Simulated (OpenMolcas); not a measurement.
# SO2F2 (sulfuryl fluoride): levels of theory compared

We compute a comparison of 6 runs (HF/3-21G, HF/def2-SVP, B3LYP/STO-3G, B3LYP/6-31G*, MP2/pcseg-2, CCSD(T)/def2-SVP) of SO2F2 (sulfuryl fluoride). 

The calculation is run with OpenMolcas 26.06.

1 further run of the same task is left out (set aside as unsound or not needed).

### 1 The structure to begin with

SO2F2: 5 atoms, total charge 0, spin state singlet. SMILES: `O=S(=O)(F)F`. Geometry: relaxed at PBE0-D4/def2-TZVP.

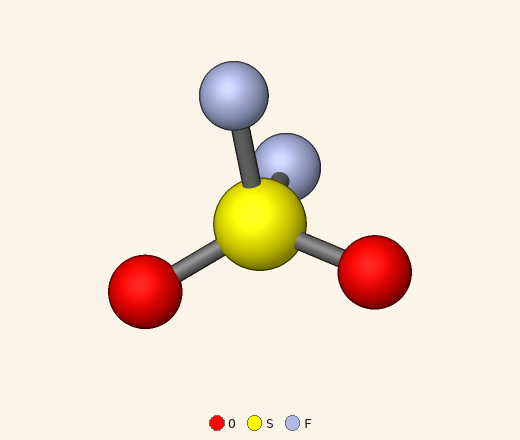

The structure, seen from a chosen angle (oxygen red, sulfur yellow, fluorine light blue).

### 2 Energy and forces at HF/3-21G (run 1)

mol.inp

```
* F2O2S Hartree-Fock
>>> EXPORT MOLCAS_PRINT=2

&GATEWAY
  BasLib
  $CurrDir
  Coord
  5
  angstrom
  O       -0.388200      -0.151100       1.421700
  S        0.070900      -0.096900       0.095900
  O        1.129600      -0.862200      -0.418700
  F       -1.140900      -0.267600      -0.837400
  F        0.328600       1.377800      -0.261400
  Basis
  3-21G
  Group
  NoSym

&SEWARD

&SCF
  Thresholds
  1e-10 1e-07 1e-07 1e-05
  PrOrbitals
  1 2

&ALASKA
```

The basis set 3-21G is read from a file made from the Basis Set Exchange's data (not shown).

On the command line:

```sh
export MOLCAS_MEM=1860
pymolcas mol.inp > mol.log
```

Standard output:

```text
--- Start Module: gateway ---
[...]
--- Stop Module: gateway /rc=_RC_ALL_IS_WELL_ ---
[...]
      Basis functions           49
[...]
--- Start Module: scf ---
[...]
       Convergence after  12 Iterations
[...]
::    Total SCF energy                               -741.9489662306
[...]
      Total spin, S                                     0.0000000000
[...]
      Total electronic charge=   50.000000
      Total            charge=   -0.000000
[...]
      Dipole Moment (debye):
      Origin of the operator (angstrom)=   -0.0128    0.0175   -0.0173
                   X= -4.8861E-01               Y=  6.6772E-01               Z= -6.6141E-01           Total=  1.0593E+00
      Quadrupole Moment (debye*angstrom):
[...]
--- Stop Module: scf /rc=_RC_ALL_IS_WELL_ ---
--- Start Module: alaska ---
[...]
 *              Molecular gradients               *
 **************************************************
  Irreducible representation: a
 ------------------------------------------------------------------------------------------
                              X                       Y                       Z
 ------------------------------------------------------------------------------------------
  O1                5.88923862368560E-02    6.80534189454596E-03   -1.69676050030986E-01
  S2                3.27448137115567E-02   -4.47790469836757E-02    4.41964622833195E-02
  O3               -1.35558238421581E-01    9.79311192033592E-02    6.60789641243902E-02
  F4                5.25984165747246E-02    4.30666400183544E-03    4.17254133206999E-02
  F5               -8.67737810157898E-03   -6.42640781160821E-02    1.76752103025555E-02
 ------------------------------------------------------------------------------------------
--- Stop Module: alaska /rc=_RC_ALL_IS_WELL_ ---
[...]
```

It took 2.4 s on 1 thread of Arm Neoverse V1, shared host; peak memory 0.38 GiB.

### 3 Energy and forces at HF/def2-SVP (run 2)

mol.inp

```
* F2O2S Hartree-Fock

&GATEWAY
 BasLib
 $CurrDir
 Coord
 5
 angstrom
 O       -0.388200      -0.151100       1.421700
 S        0.070900      -0.096900       0.095900
 O        1.129600      -0.862200      -0.418700
 F       -1.140900      -0.267600      -0.837400
 F        0.328600       1.377800      -0.261400
 Basis
 def2-SVP
 Group
 NoSym

&SEWARD

&SCF
 Thresholds
 1e-10 1e-07 1e-07 1e-05
 PrOrbitals
 1 1

&ALASKA
```

The basis set def2-SVP is read from a file made from the Basis Set Exchange's data (not shown).

On the command line:

```sh
export MOLCAS_MEM=1860
pymolcas mol.inp > mol.log
```

Standard output:

```text
--- Start Module: gateway ---
[...]
--- Stop Module: gateway /rc=_RC_ALL_IS_WELL_ ---
[...]
      Basis functions           74
[...]
--- Start Module: scf ---
[...]
       Convergence after  13 Iterations
[...]
::    Total SCF energy                               -745.6080807072
[...]
      Total spin, S                                     0.0000000000
[...]
      Total electronic charge=   50.000000
      Total            charge=   -0.000000
[...]
      Dipole Moment (debye):
      Origin of the operator (angstrom)=   -0.0128    0.0175   -0.0173
                   X= -5.1962E-01               Y=  7.1002E-01               Z= -7.0342E-01           Total=  1.1265E+00
      Quadrupole Moment (debye*angstrom):
[...]
--- Stop Module: scf /rc=_RC_ALL_IS_WELL_ ---
[...]
--- Start Module: alaska ---
[...]
 *              Molecular gradients               *
 **************************************************
  Irreducible representation: a
 ------------------------------------------------------------------------------------------
                              X                       Y                       Z
 ------------------------------------------------------------------------------------------
  O1               -5.34266588661048E-03   -1.54859031591048E-03    1.80202526326454E-02
  S2               -5.72659395090458E-03    7.82103356969710E-03   -7.83685422831004E-03
  O3                1.43025956192950E-02   -1.07326626933357E-02   -5.81026620910841E-03
  F4               -5.39828539565335E-03   -2.01445959796498E-03   -3.65610524952942E-03
  F5                2.16494961399594E-03    6.47467903738885E-03   -7.17026945713961E-04
 ------------------------------------------------------------------------------------------
--- Stop Module: alaska /rc=_RC_ALL_IS_WELL_ ---
[...]
```

It took 5.4 s on 1 thread of Arm Neoverse V1, shared host; peak memory 0.43 GiB.

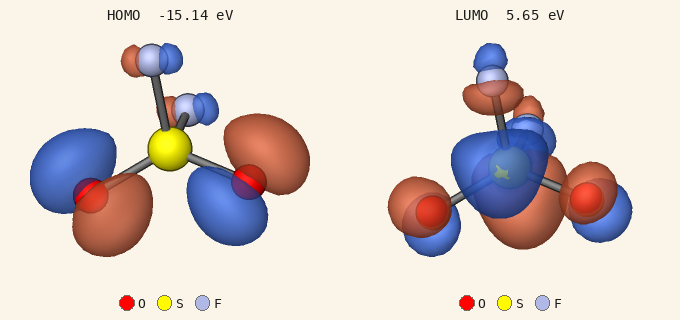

Frontier orbitals of this run, surfaces at ±0.2 Å^-3/2.

Runs 3 to 5 aren't shown in full; the table further down has their settings and results.

### 4 The energy at CCSD(T)/def2-SVP (run 6)

calc.input

```
* F2O2S CCSD(T)

&GATEWAY
 BasLib=$CurrDir
 BasisSet
 O.def2-SVP....
 O1 -0.388200 -0.151100 1.421700 angstrom
 O3 1.129600 -0.862200 -0.418700 angstrom
 End of Basis
 BasisSet
 S.def2-SVP....
 S2 0.070900 -0.096900 0.095900 angstrom
 End of Basis
 BasisSet
 F.def2-SVP....
 F4 -1.140900 -0.267600 -0.837400 angstrom
 F5 0.328600 1.377800 -0.261400 angstrom
 End of Basis

&SEWARD

&SCF
 Thresholds=1e-10 1e-07 1e-07 1e-05
 PrOrbitals=1 1

&RASSCF
 FileOrb=$Project.ScfOrb
 Spin=1
 Nactel=0 0 0
 Inactive=25
 Ras2=0
 OutOrbitals=Canonical
 OrbListing=Few

&MOTRA
 JobIph
 Frozen=9

&CCSDT
 CCT
 Triples=2
 Iterations=80
 Accuracy=1e-08
 Extrapolation=5 4
```

The basis set def2-SVP is read from a file made from the Basis Set Exchange's data (not shown).

On the command line:

```sh
export MOLCAS_MEM=1860
pymolcas calc.input > calc.log
```

Standard output:

```text
--- Start Module: gateway ---
[...]
--- Stop Module: gateway /rc=_RC_ALL_IS_WELL_ ---
[...]
      Basis functions           74
[...]
       Convergence after  13 Iterations
[...]
::    Total SCF energy                               -745.6080807072
[...]
      Total spin, S                                     0.0000000000
[...]
      Number of active orbitals                  0
[...]
      Spin quantum number                      0.0
[...]
      Active orbitals                            0
[...]
      Number of CSFs                             1
[...]
      Number of root(s) required                 1
[...]
      Convergence after  4 iterations
[...]
      Natural orbitals and occupation numbers for root  1
      ************************************************************************************************************************
      *                                                    Final results                                                     *
      ************************************************************************************************************************
[...]
::    RASSCF root number  1 Total energy:   -745.60808071
[...]
      Total electronic charge=   50.000000
      Total            charge=   -0.000000
[...]
      Dipole Moment (debye):
      Origin of the operator (angstrom)=   -0.0128    0.0175   -0.0173
                   X= -5.1962E-01               Y=  7.1002E-01               Z= -7.0342E-01           Total=  1.1265E+00
      Quadrupole Moment (debye*angstrom):
[...]
--- Start Module: motra ---
[...]
--- Stop Module: motra /rc=_RC_ALL_IS_WELL_ ---
--- Start Module: ccsdt ---
[...]
      Convergence after                    17  Iterations
      Total energy (diff) :    -746.48962163       0.00000001
[...]
 METHOD                       : CCSD+T(CCSD)+<T3(1)WT1> = CCSD(T)
[...]
       CCSD     =      -746.4896216279038
[...]
```

Run time: 45 s. Hardware: 1 thread of Arm Neoverse V1, shared host; peak memory 0.43 GiB.

### 5 Overview of the runs

```csv
run,level,integration grid,Cartesian functions,energy (Eh),dipole moment (D) of the reference,HOMO energy (eV),LUMO energy (eV),wall time
1,HF/3-21G,–,no,-741.948966,1.06,-15.04,4.67,2.4 s
2,HF/def2-SVP,–,no,-745.608081,1.13,-15.14,5.65,5.4 s
3,B3LYP/STO-3G,UltraFine,no,-738.440024,1.16,-4.56,4.91,7.5 s
4,B3LYP/6-31G* (Cartesian functions),UltraFine,yes,-748.232849,1.18,-9.98,0.13,22 s
5,MP2/pcseg-2 (RICD fitting),–,no,-747.378214,1.27,-15.16,5.43,16 s
6,CCSD(T)/def2-SVP,–,no,-746.512060,1.13,-15.14,5.65,45 s
```

### 6 Results

```
                                          quantity          value
                               run 6: total energy  -746.51206 Eh
         run 6: dipole moment (mean-field density)         1.13 D
        run 6: HOMO energy (Hartree–Fock orbitals)      -15.14 eV
        run 6: LUMO energy (Hartree–Fock orbitals)        5.65 eV
      run 6: HOMO–LUMO gap (Hartree–Fock orbitals)       20.79 eV
run 6: correlation energy (9 core orbitals frozen)     -904.0 mEh
                             run 6: (T) correction     -22.44 mEh
```

What this shows: Over runs 1, 2, 3, 4 the dipole moment (its size) runs from 1.06 D (HF/3-21G) to 1.18 D (B3LYP/6-31G*). The two ends differ in method and basis. Over runs 1, 2, 3, 4 the HOMO–LUMO gap runs from 9.47 eV (B3LYP/STO-3G) to 20.79 eV (HF/def2-SVP). In run 3 the basis is minimal, so the values are rough. All runs together took 98 s, the longest 45 s.
